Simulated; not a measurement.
## Run report: C, single-point calculation

System: C (Cccm, 6 atoms in the cell).
Method: DFT, PBE, plane waves, PAW, spin-polarised.

The structure was made by a generator, so it may or may not be a known phase. Some settings of this run were made unusual or wrong on purpose. Figures and captions count atoms from 1; the log counts them from 0 in places.

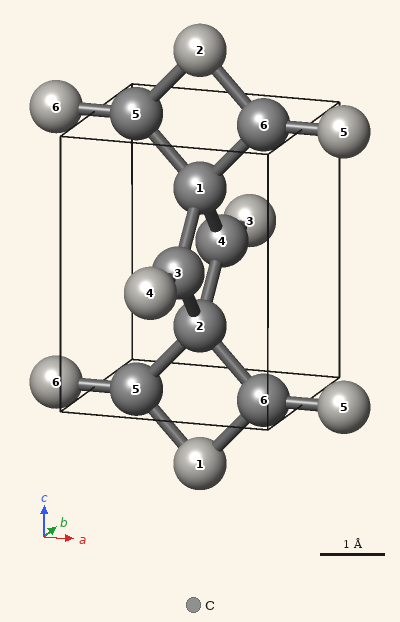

Figure 1. The input geometry (ball-and-stick view of the cell of the calculation, seen slightly off an axis; neighbours outside the cell are drawn fainter; atoms are numbered from 1 in the order of the input).

The input:
```yaml
crystal:
  lattice:
    - [2.4284887867, -2.4338194291, 0.0]
    - [2.4284887867, 2.4338194291, 0.0]
    - [0.0, 0.0, 4.4592242162]
  atoms:
    - { symbol: C, position: [0.5, 0.5, 0.75] }
    - { symbol: C, position: [0.5, 0.5, 0.25] }
    - { symbol: C, position: [0.4998342625, 0.1937141481, 0.5] }
    - { symbol: C, position: [0.5001657375, 0.8062858519, 0.5] }
    - { symbol: C, position: [0.1937141481, 0.4998342625, 0.0] }
    - { symbol: C, position: [0.8062858519, 0.5001657375, 0.0] }
basis:
  ecutwfc: 420
kpoints:
  mp_grid: { grid: [8, 8, 6] }
hamiltonian:
  xc: pbe
scf:
  occupations: { method: gaussian, width: 0.02 }
  max_iter: 75
output:
  forces: true
  eigenvalues: true
  stress: true
magnetization:
  spin_polarized: true
  initial_magnetization: 40
```

Hardware: 1 thread of Intel Xeon @ 2.50GHz (Skylake/Cascade Lake), 189 GiB of memory available, shared host.

Launched with:
```bash
dft run input.yaml --threads 1 --pin off --max-ram 2560MiB --backend cpu --events-out ev --progress --plain --runs-dir out
```

Log:
```
Engine: dft, x86_64-unknown-linux-gnu
Pseudopotentials: kind: paw
Pseudopotential: C, paw, valence charge 4, recommended cutoff 420 eV (normal), C.paw
Functional definition: PBE
  parameter kappa = 0.804
  parameter beta = 0.06672455060314922
  exchange = pbe_x(kappa = kappa, mu = beta*pi^2/3)
  correlation = pbe_c(beta = beta)
Crystal: 6 atoms, lattice volume = 52.713 Å³
Basis set: ecut = 420 eV, 1027 PW (Γ), exchange–correlation on 48×48×60 points (8 copies of the dense FFT grid, shifted against one another)
Bands: 39, of which v1, the nominal top of the filled ones, is band 12 counted from 1 (11 counted from 0)
Symmetry: 8 space group operations
Space group: Cccm (ITA 66), of the structure as read, at distance tolerance 3.7e-5 Å
Magnetic group: BNS 66.491 (UNI 589), of the structure as read, at distance tolerance 3.7e-5 Å
k-points: 84 of 384
Non-local potential: C, projectors of the file, l = 0: 2, l = 1: 2, l = 2: 1
PAW form: soft (Blöchl's): semilocal exchange-correlation on the pseudo side does not see the compensation charge
PAW one-centre angular grid: C, 110 points (default); XC on 64 Gauss nodes
Initial density: superposition of atomic densities (chi_scale 0.1, normalization cell)
Starting moments: Σ|m| = 40 μB on 6 of 6 sites
Initial wavefunctions: pseudopotential atomic-orbital guess
Functional: x = pbe(κ = 0.804, μ = 0.2195149727645171), c = pbe(β = 0.06672455060314922)
SCF iter   1: F=—  HF=-1466.573264 eV  |F-HF|=—  |Δ(HF+E_count)|=         —  Δρ=3.01e-1 (↑2.38e-1 ↓3.01e-1)  dr2=7.51e0  dr2_m=3.38e1  M=3.168 μB ∫|m|=3.175 μB  β_m=0.30  ethr=3.10e-3  ⟨swp⟩=6.0  Hψ=28566  notcnv=0  defer=391
preconditioner: auto → Kerker (q_TF=auto, 2.393 Å⁻¹)  [metal: Δε(μ)=0.002 eV  Ē_g=25.525 eV  σ=0.020 eV  W_gap=0.06  n_scr=14 (ndim 8)  ℏωp=25.1 eV  f_vac=0.000  D(μ)=2.43/eV (n_scr^D=20)]
spin=Collinear: Kerker preconditioning applied to the charge; magnetization (m = ρ↑ − ρ↓) channel mixes plain (no charge-response kernel on spin).
SCF iter   2: F=—  HF=-1483.747852 eV  |F-HF|=—  |Δ(HF+E_count)|=    1.72e1  Δρ=2.23e-1 (↑1.77e-1 ↓2.23e-1)  dr2=4.24e0  dr2_m=1.86e1  M=2.010 μB ∫|m|=2.033 μB  β_m=0.30  ethr=3.10e-3  ⟨swp⟩=2.8  Hψ=12749  notcnv=0  defer=2029
preconditioner: auto → none  [insulator: Δε(μ)=0.090 eV  Ē_g=25.326 eV  σ=0.020 eV  W_gap=0.73  n_scr=14 (ndim 8)  ℏωp=25.1 eV  f_vac=0.000  D(μ)=1.17/eV (n_scr^D=6)  ε∞_Penn≈2.0]
SCF iter   3: F=—  HF=-1491.109099 eV  |F-HF|=—  |Δ(HF+E_count)|=    7.36e0  Δρ=1.49e-1 (↑1.44e-1 ↓1.49e-1)  dr2=1.85e-1  dr2_m=1.04e1  M=1.047 μB ∫|m|=1.111 μB  β_m=0.30  ethr=3.10e-3  ⟨swp⟩=3.0  Hψ=10753  notcnv=0  defer=2029
SCF iter   4: F=—  HF=-1496.015259 eV  |F-HF|=—  |Δ(HF+E_count)|=    4.91e0  Δρ=1.10e-1 (↑1.10e-1 ↓1.10e-1)  dr2=7.70e-2  dr2_m=5.84e0  M=0.490 μB ∫|m|=0.584 μB  β_m=0.30  ethr=7.72e-4  ⟨swp⟩=2.6  Hψ=11421  notcnv=0  defer=1995
SCF iter   5: F=—  HF=-1498.750366 eV  |F-HF|=—  |Δ(HF+E_count)|=    2.74e0  Δρ=8.03e-2 (↑8.03e-2 ↓8.03e-2)  dr2=6.30e-3  dr2_m=3.11e0  M=0.238 μB ∫|m|=0.346 μB  β_m=0.30  ethr=3.21e-4  ⟨swp⟩=2.5  Hψ=8828  notcnv=0  defer=1995
SCF iter   6: F=—  HF=-1500.079520 eV  |F-HF|=—  |Δ(HF+E_count)|=    1.33e0  Δρ=5.88e-2 (↑5.87e-2 ↓5.88e-2)  dr2=3.72e-3  dr2_m=1.67e0  M=0.073 μB ∫|m|=0.207 μB  β_m=0.30  ethr=2.62e-5  ⟨swp⟩=2.5  Hψ=9685  notcnv=0  defer=1995
SCF iter   7: F=—  HF=-1500.774746 eV  |F-HF|=—  |Δ(HF+E_count)|=   6.95e-1  Δρ=4.20e-2 (↑4.19e-2 ↓4.20e-2)  dr2=1.55e-3  dr2_m=8.50e-1  M=0.031 μB ∫|m|=0.150 μB  β_m=0.30  ethr=1.55e-5  ⟨swp⟩=2.2  Hψ=9218  notcnv=0  defer=1995
Mixer restart at iter 7: flushing history
spin-set hold released at iteration 7 (site moments contracting): the magnetisation degrees of freedom join the quasi-Newton model from the next iteration; the mixer history was flushed
SCF iter   8: F=—  HF=-1501.124979 eV  |F-HF|=—  |Δ(HF+E_count)|=   3.50e-1  Δρ=3.00e-2 (↑2.98e-2 ↓3.00e-2)  dr2=8.29e-4  dr2_m=4.31e-1  M=0.010 μB ∫|m|=0.111 μB  β_m=0.65  ethr=6.44e-6  ⟨swp⟩=2.0  Hψ=9246  notcnv=0  defer=1996
SCF iter   9: F=—  HF=-1501.477050 eV  |F-HF|=—  |Δ(HF+E_count)|=   3.52e-1  Δρ=9.95e-4 (↑7.64e-4 ↓9.95e-4)  dr2=8.81e-5  dr2_m=3.51e-4  M=0.000 μB ∫|m|=0.014 μB  β_m=0.77  ethr=3.45e-6  ⟨swp⟩=3.3  Hψ=12342  notcnv=0  defer=1997
SCF iter  10: F=—  HF=-1501.477455 eV  |F-HF|=—  |Δ(HF+E_count)|=   4.05e-4  Δρ=3.77e-4 (↑3.77e-4 ↓2.14e-4)  dr2=1.88e-5  dr2_m=4.06e-5  M=0.000 μB ∫|m|=0.007 μB  β_m=0.87  ethr=3.67e-7  ⟨swp⟩=2.3  Hψ=9121  notcnv=0  defer=1973
SCF iter  11: F=—  HF=-1501.488917 eV  |F-HF|=—  |Δ(HF+E_count)|=   1.15e-2  Δρ=2.28e-4 (↑7.72e-5 ↓2.28e-4)  dr2=4.26e-5  dr2_m=4.09e-6  M=0.000 μB ∫|m|=0.002 μB  β_m=0.74  ethr=7.85e-8  ⟨swp⟩=2.7  Hψ=8641  notcnv=0  defer=1973
SCF iter  12: F=—  HF=-1501.488909 eV  |F-HF|=—  |Δ(HF+E_count)|=   7.63e-6  Δρ=4.89e-5 (↑4.89e-5 ↓4.64e-5)  dr2=1.93e-6  dr2_m=6.04e-7  M=0.000 μB ∫|m|=0.001 μB  β_m=0.73  ethr=7.85e-8  ⟨swp⟩=2.1  Hψ=6228  notcnv=0  defer=1973
SCF iter  13: F=—  HF=-1501.488910 eV  |F-HF|=—  |Δ(HF+E_count)|=   1.52e-7  Δρ=1.28e-5 (↑9.42e-6 ↓1.28e-5)  dr2=1.37e-8  dr2_m=5.59e-8  M=0.000 μB ∫|m|=0.000 μB  β_m=0.78  ethr=4.17e-10  ⟨swp⟩=9.1  Hψ=33623  notcnv=0
SCF iter  14: F=—  HF=-1501.488910 eV  |F-HF|=—  |Δ(HF+E_count)|=   7.29e-8  Δρ=3.13e-6 (↑3.08e-6 ↓3.13e-6)  dr2=2.26e-10  dr2_m=4.59e-9  M=0.000 μB ∫|m|=0.000 μB  β_m=0.89  ethr=5.71e-11  ⟨swp⟩=3.3  Hψ=11452  notcnv=0
SCF iter  15: F=—  HF=-1501.488910 eV  |F-HF|=—  |Δ(HF+E_count)|=   7.08e-9  Δρ=5.46e-7 (↑4.93e-7 ↓5.46e-7)  dr2=1.38e-10  dr2_m=1.03e-10  M=0.000 μB ∫|m|=0.000 μB  β_m=0.87  ethr=1.00e-12  ⟨swp⟩=3.0  Hψ=11156  notcnv=0
SCF iter  16: F=-1501.488910 eV  HF=-1501.488910 eV  |F-HF|=2.05e-12  |Δ(HF+E_count)|=  9.03e-11  Δρ=1.22e-7 (↑7.97e-8 ↓1.22e-7)  dr2=3.31e-12  dr2_m=3.97e-12  M=0.000 μB ∫|m|=0.000 μB  ethr=1.00e-12  ⟨swp⟩=2.0  Hψ=9240  notcnv=0
SCF 1 converged in 16 iterations: F = -1501.488910 eV  dr2 = 3.31e-12
  greatest PAW one-centre occupation: 0.672 electrons in one spin orbital (limit 2), on the C atom at site 5 (counted from 0), in its partial waves of l = 0
```

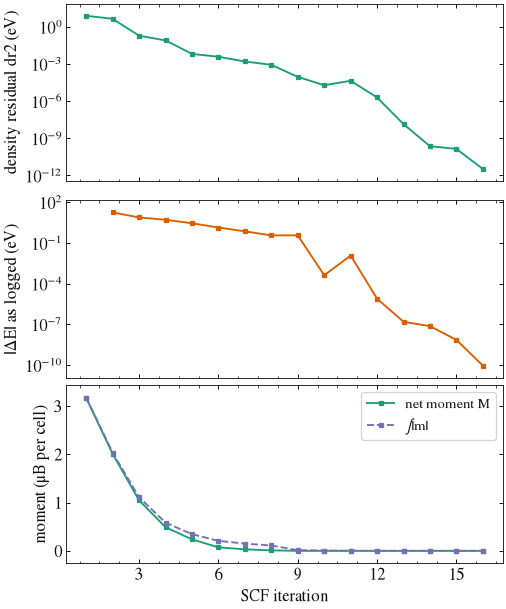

Figure 2. Convergence of the self-consistent field: density residual dr2, size of the energy change and magnetic moment against the SCF iteration. The residual comes down, with one marked jump up, by a factor of about 2.5, at step 11. The net moment goes from 3.2 to 0.0 μB per cell, and ∫|m| falls to zero.

```
WARN: the starting moments were not kept: the SCF closed with an absolute magnetisation of 1.4e-6 μB, where they sum to 40 μB in size (6 sites). That is at most 0.1 of that sum. Measured as dr2_m measures the in/out step, that magnetisation stands 3.3e-13 eV from none, at or under the dr2_threshold of 1.0e-7 eV: it is no larger than a step whose dr2_m would equal this threshold. The system may hold no moment; this SCF shows only that its start led to no more than that. To try another start: raise the starting moments (crystal.atoms[].spin, magnetization.per_species, magnetization.initial_magnetization, or on a non-collinear deck that types none of these the spinor_matrix: blocks that start its atoms; where the total moment is fixed, keep their sum and leave initial_magnetization as it is; typed ones take the place of any that the run laid by itself, positive ones on a crystal's lanthanoids without a Hubbard term where scf.initial_density.shell_occupations: [] is typed) or, if the notice of its spin-set hold's release reads "site moments contracting" or "site moments show no strong build", lengthen the hold (scf.mixing.spin_hold: { on: { confirm: 4 } }). Each may lead to a state that holds a moment. A second SCF, from the converged charge density, with the starting moments and any scf.initial_density.shell_occupations laid on it anew, would have followed, and was not run: the deck does not ask for one (magnetization.retry_lost_moments is false, the default). To let it run, set magnetization.retry_lost_moments: true and run the deck again, where that key's refused combinations let it; where memory then withholds it, that run's warning says so.
SCF converged after 16 iterations
Magnetization: 0.0000 μB (12.0000 up, 12.0000 down)
Absolute magnetization: 0.0000 μB (∫|ρ↑−ρ↓|, with the PAW one-centre terms)
Spin contamination: 0.0000 ħ² per cell (⟨S²⟩ above its minimum at these occupations)
Per-site moments (μB) at R_I (Å): [(-2.202762048454607e-7, 0.6325837259556938), (-2.2027620485016652e-7, 0.6325837259556939), (3.921259324398491e-8, 0.5494700321263368), (3.9212593254738946e-8, 0.5494700321263368), (3.921259325195625e-8, 0.5494700321263368), (3.921259324727467e-8, 0.5494700321263368)]
Free energy (F): -1501.488910 eV
Harris-Foulkes:  -1501.488910 eV  (|F-HF|=2.05e-12)
Internal energy: -1501.488910 eV  (E = F + TS)
E sigma→0 (E₀):  -1501.488910 eV
Fermi energy:    7.216729 eV
--- Per-component energies (eV) ---
  E_band       = -40.656853
  E_kinetic    = 541.545524
  E_local      = -863.774621  (includes V_loc(G=0)·N_el)
  E_nonlocal   = 162.802368
  E_hartree    = 256.847690
  E_xc         = -287.015286
  E_vxc        = -355.348664  (∫ρ·V_xc dr)
  E_paw        = -595.068395  (= ΣΔE_a)
  E_vpaw       = -39.576847  (= ΣTr[D̂ρ^β])
  E_aug_tail   = 0.000045  (compensation charges beyond the density's cutoff)
  E_ewald      = -716.826234
  E_smearing   = -0.000000  (= −TS)
  E_closure    = -0.000000  (closes the sum)
  Σ components = -1501.488910   (vs F -1501.488910, Δ=0.00e0)
--- Forces (eV/Å), atoms counted from 1 ---
  atom   1  C      0.00000000     0.00000000    -0.00000000
  atom   2  C      0.00000000     0.00000000     0.00000000
  atom   3  C      0.00008662    -0.00005387     0.00000000
  atom   4  C     -0.00008662     0.00005387     0.00000000
  atom   5  C      0.00008662     0.00005387     0.00000000
  atom   6  C     -0.00008662    -0.00005387     0.00000000
  max |Σ_I F_I| component: 0.00e0 eV/Å
--- Stress (GPa, compression-positive) ---
        0.023228       0.000000       0.000000
        0.000000      -0.021480       0.000000
        0.000000       0.000000      -0.001399
  P = ⅓ Tr σ = 0.0001 GPa (0.001 kbar)
--- Band table (eV; the first three rows and the last of 168) ---
  k-point 0 ↑: bands = ["-12.5775", "-8.5055", "-5.8515", "-3.8286", "-3.5384", "-1.6870", "-1.6849", "2.8157", "3.0843", "3.0889", "4.4939", "4.4987", "10.7768", "12.4444", "12.5375", "12.9538", "13.0128", "14.2659", "15.4579", "15.4638", "18.1133", "21.0311", "21.0362", "21.9929", "22.7010", "24.1613", "24.1651", "25.4496", "26.9285", "26.9751", "27.8517", "28.4950", "28.5638", "29.5040", "30.0225", "30.5006", "30.6789", "30.7367", "35.1278"]
  k-point 1 ↑: bands = ["-12.4294", "-9.1917", "-5.0976", "-3.8401", "-3.3711", "-1.5526", "-1.5505", "2.2353", "2.2378", "2.3113", "5.3673", "5.3701", "10.8942", "11.7796", "11.9775", "12.7679", "13.4453", "15.2820", "15.4612", "15.4641", "19.0990", "20.5852", "20.6677", "20.6783", "23.6544", "23.6645", "23.8111", "25.3138", "27.4828", "27.5215", "27.6751", "28.3580", "28.7255", "28.7852", "29.4763", "30.8352", "30.8873", "32.8975", "33.8717"]
  k-point 2 ↑: bands = ["-11.9884", "-10.2981", "-4.2380", "-3.8806", "-2.4535", "-1.1913", "-1.1895", "0.9895", "1.1456", "1.1473", "6.4366", "6.4382", "11.0623", "11.1809", "11.2307", "12.2998", "14.5114", "15.4380", "15.4394", "16.5421", "19.5441", "20.0569", "20.0711", "21.1116", "22.8271", "22.8392", "23.5118", "24.1638", "27.1547", "28.1169", "28.1270", "28.9650", "29.4022", "29.4240", "29.7711", "31.3955", "31.4310", "33.3685", "34.2287"]
  k-point 83 ↓: bands = ["-9.7213", "-9.7213", "-7.4935", "-7.4935", "-1.1045", "-1.1045", "0.8432", "0.8432", "3.2068", "3.2068", "3.4612", "3.4612", "8.2936", "8.2936", "15.0858", "15.0858", "17.6851", "17.6851", "17.8865", "17.8865", "18.6809", "18.6809", "20.9959", "20.9959", "22.0347", "22.0347", "25.7199", "25.7199", "25.9679", "25.9679", "26.7660", "26.7660", "30.2462", "30.2462", "31.8967", "31.8967", "32.7983", "32.7983", "33.8215"]
```

What the run reported:

- outcome: converged
- space group (tolerance 0.01 Å): Cccm (66)
- electrons treated: 24
- free energy: −1501.4889 eV
- Fermi energy: 7.217 eV
- gap on the k-point mesh: 0.67 eV
- net moment of the cell: 0.00 μB
- integrated absolute moment: 0.00 μB
- pressure: 0.00 GPa
- largest force (length of the vector): under 0.001 eV/Å
- wall time: 45 s
- peak memory: 0.48 GiB

Notes:

This input holds a deliberate fault: an impossible spin (`magnetization`). The run converged; whether the setting changed the result can't be told without a sound run beside it. The program warns: some starting moments were not kept.
